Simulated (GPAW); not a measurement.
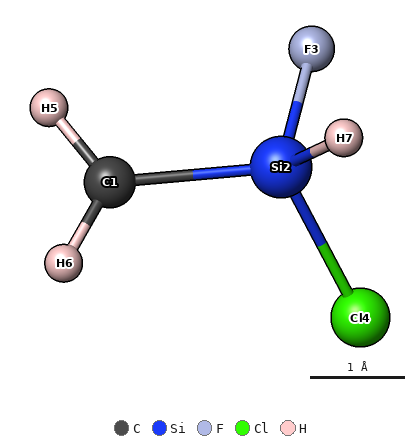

The structure (ball-and-stick view, seen on its broad side; atoms are numbered from 1 in the order of the input).

# Property calculation, with input and output: CH$_{3}$ClFSi (part 1 of 2)

System: CH$_{3}$ClFSi, multiplicity 2.
Method: RPBE/dzp, UKS, scalar-relativistic datasets (GPAW 26.7.0).

The geometry comes from this level: GFN2-xTB.

### The input (calc.py)
```python
import numpy as np
from ase.io.zmatrix import parse_zmatrix
from ase.units import Debye
from gpaw import GPAW

# Geometry
zmat = """
C
Si 1 r2
F 2 r3 1 a3
Cl 2 r4 3 a4 1 d4
H 1 r5 2 a5 3 d5
H 1 r6 5 a6 2 d6
H 2 r7 3 a7 1 d7
"""
values = dict(r2=1.841736, r3=1.610513, a3=106.94643, r4=2.012494, a4=107.22992, d4=119.54765, r5=1.07573, a5=121.94001, d5=-16.01779, r6=1.074126, a6=115.14796, d6=176.42974, r7=1.452772, a7=103.67711, d7=-124.10359)
mol = parse_zmatrix(zmat, defs=values)
mol.center(vacuum=4.5)
mol.set_initial_magnetic_moments([0.25, 0.25, 0.25, 0.25, 0.0, 0.0, 0.0])

# GPAW settings
dft = GPAW(mode="lcao",
           maxiter=100,
           occupations={"name": "fermi-dirac", "width": 0.02, "fixmagmom": True},
           symmetry="off",
           xc="RPBE",
           basis="dzp",
           h=0.2,
           txt="-")
mol.calc = dft

energy = mol.get_potential_energy()
print(f"Energy = {energy:.5f} eV")
forces = mol.get_forces()
print("Forces (eV/Ang)")
for symbol, f in zip(mol.symbols, forces):
    print(f'{symbol:2} {f[0]:9.4f} {f[1]:9.4f} {f[2]:9.4f}')
dipole = mol.get_dipole_moment() / Debye
print(f"Dipole                  {np.linalg.norm(dipole):.3f} D")
```

Run on 1 thread of AMD EPYC 7571, 12 GiB of memory available, shared host.

Run as:
```bash
python calc.py > calc.log
```

### The program's output
```
__  _  _
 | _ |_)|_||  |
 |__||  | ||/\| - 26.7.0

units:  Angstrom and eV
cores:  1
OpenMP: False

Versions:
  Python: 3.12.14
  ASE:    3.29.0
  Numpy:  2.5.5
  Scipy:  1.18.1
  Libxc:  7.0.0

        _gpaw.cpython-312-x86_64-linux-gnu.so

Input parameters:
  mode=LCAO(),
  basis={'default': 'dzp'},
  h=0.2,
  maxiter=100,
  occupations=Occupations(name='fermi-dirac', width=0.02, fixmagmom=True),
  symmetry=Symmetry(point_group=False, time_reversal=False),
  xc=XC(name='RPBE')
        .-----------------------------.
       /|                             |
      / |                             |
     /  |                             |
    /   |                             |
   /    |                             |
  /     |                             |
 *      |                             |
 |      |                             |
 |      |                             |
 |      |       H      H              |
 |      |        C   Si               |
 |      |      H                      |
 |      |                             |
 |      |              Cl             |
 |      .-----------------------------.
 |     /                             /
 |    /                             /
 |   /                             /
 |  /                             /
 | /                             /
 |/                             /
 *-----------------------------*

Atoms  # Å, Bohr magnetons
|   | symbol |        x |        y |        z |    initial magnetic moments |
|---|--------|----------|----------|----------|-----------------------------|
| 0 |      C | 5.082026 | 5.382474 | 6.172193 | ( 0.0000,  0.0000,  0.2500) |
| 1 |     Si | 6.923762 | 5.382474 | 6.172193 | ( 0.0000,  0.0000,  0.2500) |
| 2 |      F | 7.393190 | 6.923055 | 6.172193 | ( 0.0000,  0.0000,  0.2500) |
| 3 |     Cl | 7.656765 | 4.535947 | 4.500000 | ( 0.0000,  0.0000,  0.2500) |
| 4 |      H | 4.512931 | 6.259900 | 6.424086 | ( 0.0000,  0.0000,  0.0000) |
| 5 |      H | 4.500000 | 4.500000 | 5.981845 | ( 0.0000,  0.0000,  0.0000) |
| 6 |      H | 7.580728 | 4.823190 | 7.341014 | ( 0.0000,  0.0000,  0.0000) |

Unit cell  # Å
| periodic |         x |         y |         z |   lengths |    angles |
|----------|-----------|-----------|-----------|-----------|-----------|
|       no | 12.156765 |  0.000000 |  0.000000 | 12.156765 | 90.000000 |
|       no |  0.000000 | 11.423055 |  0.000000 | 11.423055 | 90.000000 |
|       no |  0.000000 |  0.000000 | 11.841014 | 11.841014 | 90.000000 |

Number of symmetries: 1
Symmetry operations  # r_c * U_cc + t_c -> r_c
|   | kind |            matrix            |
|---|------|------------------------------|
| 0 |  E   |  1, 0, 0,  0, 1, 0,  0, 0, 1 |

BZ-sampling:
  Number of BZ points: 1
  Number of IBZ points: 1

  Monkhorst-Pack size: [1, 1, 1]
  Monkhorst-Pack shift: [0, 0, 0]

K-points  # in reciprocal-cell coordinates
|   |                                coordinates |     weight |
|---|--------------------------------------------|------------|
| 0 | (  0.00000000,   0.00000000,   0.00000000) | 1.00000000 |

basis functions: 67
Spin-components: 2 (collinear spins)
Bands:           19
Projectors:      29
Spin-degeneracy: 1
Datatype:        <class 'float'>

  Storage: CPU
  Wave functions: 20_368 bytes (20_368 per core)

Parallelization:
  kpt:    1
  domain: 1
  band:   1

Density:
  Valence electrons: 25.0
  Components: 2
  Grid points: [60 56 60]
  Charge: 0.0  # |e|

Potential:
  Grid points: [60 56 60]

species:
  C:
    name:    Carbon
    Z:       6.0
    valence: 4
    core:    2
    charge:  0.0  # [|e|]
    file:    C.RPBE.gz
    compensation charges:
      type: gauss
      rc: 0.20  # [Å]
      lmax: 2
    cutoffs:
      filter: 1.14  # [Å]
      core: 1.14  # [Å]
    projectors
    | kind |    occ | energy [eV] | rcut [Å] |
    |------|--------|-------------|----------|
    |   2s |  2.000 |     -13.815 |    0.635 |
    |   2p |  2.000 |      -5.254 |    0.635 |
    |    s |        |      13.396 |    0.635 |
    |    p |        |      21.957 |    0.635 |
    |    d |        |       0.000 |    0.635 |

    LCAO basis set for C:
      Name: dzp
      File: C.dzp.basis.gz
      Number of radial functions: 5
      Number of spherical harmonics: 13
        l=0, rc=5.5469 Bohr: 2s-sz confined orbital
        l=1, rc=6.6719 Bohr: 2p-sz confined orbital
        l=0, rc=3.0312 Bohr: 2s-dz split-valence wave
        l=1, rc=3.7500 Bohr: 2p-dz split-valence wave
        l=2, rc=6.6719 Bohr: d-type Gaussian polarization
      Number of RI-basis functions 0

  Si:
    name:    Silicon
    Z:       14.0
    valence: 4
    core:    10
    charge:  0.0  # [|e|]
    file:    Si.RPBE.gz
    compensation charges:
      type: gauss
      rc: 0.33  # [Å]
      lmax: 2
    cutoffs:
      filter: 1.86  # [Å]
      core: 2.06  # [Å]
    projectors
    | kind |    occ | energy [eV] | rcut [Å] |
    |------|--------|-------------|----------|
    |   3s |  2.000 |     -10.793 |    1.058 |
    |   3p |  2.000 |      -4.075 |    1.058 |
    |    s |        |      16.418 |    1.058 |
    |    p |        |      23.136 |    1.058 |
    |    d |        |       0.000 |    1.058 |

    LCAO basis set for Si:
      Name: dzp
      File: Si.dzp.basis.gz
      Number of radial functions: 5
      Number of spherical harmonics: 13
        l=0, rc=6.8594 Bohr: 3s-sz confined orbital
        l=1, rc=9.0625 Bohr: 3p-sz confined orbital
        l=0, rc=3.8906 Bohr: 3s-dz split-valence wave
        l=1, rc=5.2344 Bohr: 3p-dz split-valence wave
        l=2, rc=9.0625 Bohr: d-type Gaussian polarization
      Number of RI-basis functions 0

  F:
    name:    Fluorine
    Z:       9.0
    valence: 7
    core:    2
    charge:  0.0  # [|e|]
    file:    F.RPBE.gz
    compensation charges:
      type: gauss
      rc: 0.20  # [Å]
      lmax: 2
    cutoffs:
      filter: 1.14  # [Å]
      core: 0.74  # [Å]
    projectors
    | kind |    occ | energy [eV] | rcut [Å] |
    |------|--------|-------------|----------|
    |   2s |  2.000 |     -29.979 |    0.635 |
    |   2p |  5.000 |     -11.057 |    0.635 |
    |    s |        |      -2.768 |    0.635 |
    |    p |        |      16.154 |    0.635 |
    |    d |        |       0.000 |    0.635 |

    LCAO basis set for F:
      Name: dzp
      File: F.dzp.basis.gz
      Number of radial functions: 5
      Number of spherical harmonics: 13
        l=0, rc=3.8594 Bohr: 2s-sz confined orbital
        l=1, rc=4.8750 Bohr: 2p-sz confined orbital
        l=0, rc=2.0156 Bohr: 2s-dz split-valence wave
        l=1, rc=2.6094 Bohr: 2p-dz split-valence wave
        l=2, rc=4.8750 Bohr: d-type Gaussian polarization
      Number of RI-basis functions 0

  Cl:
    name:    Chlorine
    Z:       17.0
    valence: 7
    core:    10
    charge:  0.0  # [|e|]
    file:    Cl.RPBE.gz
    compensation charges:
      type: gauss
      rc: 0.25  # [Å]
      lmax: 2
    cutoffs:
      filter: 1.40  # [Å]
      core: 1.49  # [Å]
    projectors
    | kind |    occ | energy [eV] | rcut [Å] |
    |------|--------|-------------|----------|
    |   3s |  2.000 |     -20.687 |    0.794 |
    |   3p |  5.000 |      -8.572 |    0.794 |
    |    s |        |       6.524 |    0.794 |
    |    p |        |      18.639 |    0.794 |
    |    d |        |       0.000 |    0.794 |

    LCAO basis set for Cl:
      Name: dzp
      File: Cl.dzp.basis.gz
      Number of radial functions: 5
      Number of spherical harmonics: 13
        l=0, rc=5.1719 Bohr: 3s-sz confined orbital
        l=1, rc=6.2656 Bohr: 3p-sz confined orbital
        l=0, rc=2.8281 Bohr: 3s-dz split-valence wave
        l=1, rc=3.5156 Bohr: 3p-dz split-valence wave
        l=2, rc=6.2656 Bohr: d-type Gaussian polarization
      Number of RI-basis functions 0

  H:
    name:    Hydrogen
    Z:       1.0
    valence: 1
    core:    0
    charge:  0.0  # [|e|]
    file:    H.RPBE.gz
    compensation charges:
      type: gauss
      rc: 0.15  # [Å]
      lmax: 2
    cutoffs:
      filter: 0.85  # [Å]
      core: 0.53  # [Å]
    projectors
    | kind |    occ | energy [eV] | rcut [Å] |
    |------|--------|-------------|----------|
    |   1s |  1.000 |      -6.572 |    0.476 |
    |    s |        |      20.639 |    0.476 |
    |    p |        |       0.000 |    0.476 |

    LCAO basis set for H:
      Name: dzp
      File: H.dzp.basis.gz
      Number of radial functions: 3
      Number of spherical harmonics: 5
        l=0, rc=6.4219 Bohr: 1s-sz confined orbital
        l=0, rc=3.6094 Bohr: 1s-dz split-valence wave
        l=1, rc=6.4219 Bohr: p-type Gaussian polarization
      Number of RI-basis functions 0

Reference energy: -24232.413226  # eV

eigensolver:
  <gpaw.new.lcao.eigensolver.LCAOEigensolver object at 0x71daebfd31d0>
density mixing:
  MSR1-Mixer
  Pratt-step length: 0.05
  Maximum mixing coefficient: 0.75
  Old densities: 10
  SVD Regularization: 0.005
  Good broyden scale: 1.0
  Trust region scale: 1.0
  Backstep threshold: 4.0
  History deletion threshold: 6.0
  Fourier metric: weight=20.0, sigma=0.015

occupation numbers:
  Fixed magnetic moment: 1.000
  Fermi-Dirac:
    width: 0.0200  # eV

FastPoissonSolver using
    Stencil: 6*3+1=19 point O(h^6) finite-difference Laplacian
    FFT axes: []
    FST axes: [np.int64(1), np.int64(0), np.int64(2)]

xc functional:
  name: RPBE with 2 nearest neighbor stencil
interpolation: tri-quintic # 5. degree polynomial

        .-----------------------------.
       /|                             |
      / |                             |
     /  |                             |
    /   |                             |
   /    |                             |
  /     |                             |
 *      |                             |
 |      |                             |
 |      |                             |
 |      |       H      H              |
 |      |        C   Si               |
 |      |      H                      |
 |      |                             |
 |      |              Cl             |
 |      .-----------------------------.
 |     /                             /
 |    /                             /
 |   /                             /
 |  /                             /
 | /                             /
 |/                             /
 *-----------------------------*
```

Time and hardware: the GPAW run behind this (7 atoms in its input) took 58 s (wall time) on one thread of AMD EPYC 7571. The machine was shared with other jobs.
